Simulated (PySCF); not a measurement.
## Electronic structure of C$_{3}$H$_{10}$GeN$_{2}$ (SMILES C=[N][GeH2][N](C)C) in real space

Input

```
{"job": {"kind": "uv", "xc": "CAM-B3LYP", "basis": "def2-SVPD", "nstates": 8, "ntriplets": 3}, "charge": 0, "multiplicity": 1}
C      3.038889    -0.481331     0.036508
N      1.885645    -0.648888     0.487850
Ge     0.575427     0.548270     0.934549
N     -0.749633     0.172264    -0.259991
C     -1.093459    -1.205196    -0.541622
C     -1.889387     1.053837    -0.372362
H      3.509249     0.486498    -0.162393
H      3.653508    -1.353982    -0.181870
H      0.312587     0.235002     2.395750
H      0.850291     2.028121     0.758327
H     -1.457981    -1.289754    -1.569610
H     -0.203943    -1.822032    -0.430816
H     -1.874706    -1.586452     0.128458
H     -2.290269     1.005234    -1.388808
H     -1.576818     2.077524    -0.168485
H     -2.696998     0.789828     0.323104
```

Run with:

```sh
OMP_NUM_THREADS=1 python probes_run.py task.json out
```

Geometry: GFN2-xTB.

Level of theory: CAM-B3LYP/def2-SVPD, SCF density, gas phase in PySCF.

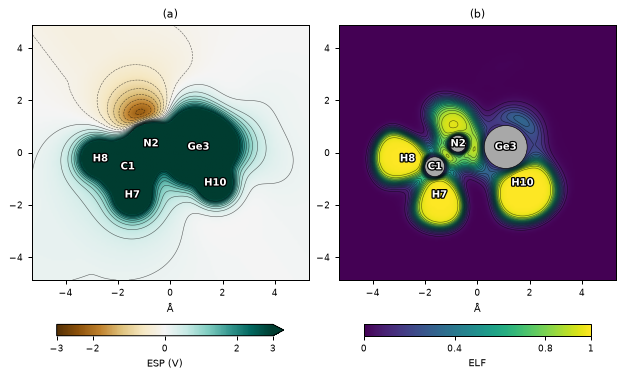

Figure 1. (a) electrostatic potential; (b) ELF on the plane of atoms N2, C1 and H8. Grey discs cover the atomic cores in the ELF map.

> Read the bonding off the picture.

Atoms in the plane: C, N, Ge and H. C–N (1.25 Å): the ELF peaks at about 0.90 between the atoms (a short, multiple covalent bond). Ge–N (1.83 Å): the ELF peaks at about 0.90 in the valence shell of N, 0.6 Å from its nucleus, and is about 0.50 at the midpoint. C–H (1.09 Å): the ELF climbs to about 1 towards the hydrogen, as it does in any bond to H; a covalent bond by its length. Ge–H (1.52 Å): the ELF climbs to about 1 towards the hydrogen. The ELF also peaks beside N2, away from the bonds: lone-pair regions. In this plane, outside the dense part of the molecule, the potential is most negative (−2.2 V) near N2.

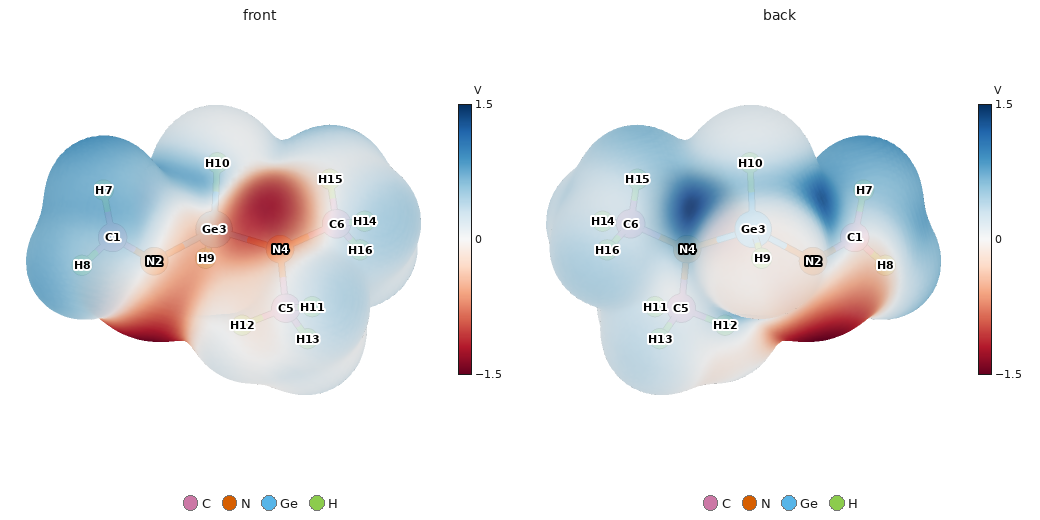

Figure 2. The electrostatic potential painted on the density surface at 0.002 e/bohr³, seen from the front and from behind; the colour scale runs from red (negative) to blue (positive).

> Where is the surface potential most negative and most positive?

The most negative region (about −1.5 V, or −35 kcal/mol for a unit charge) lies over N2, the most positive (about +1.2 V, or +28 kcal/mol for a unit charge) over Ge3. N2 is a likely acceptor of a hydrogen bond.

The TDDFT CAM-B3LYP/def2-SVPD run behind this (16 atoms in its input) needed 1.8 min on one thread of Arm Neoverse N1, with a peak memory of 1.1 GiB. The host was shared with other jobs.
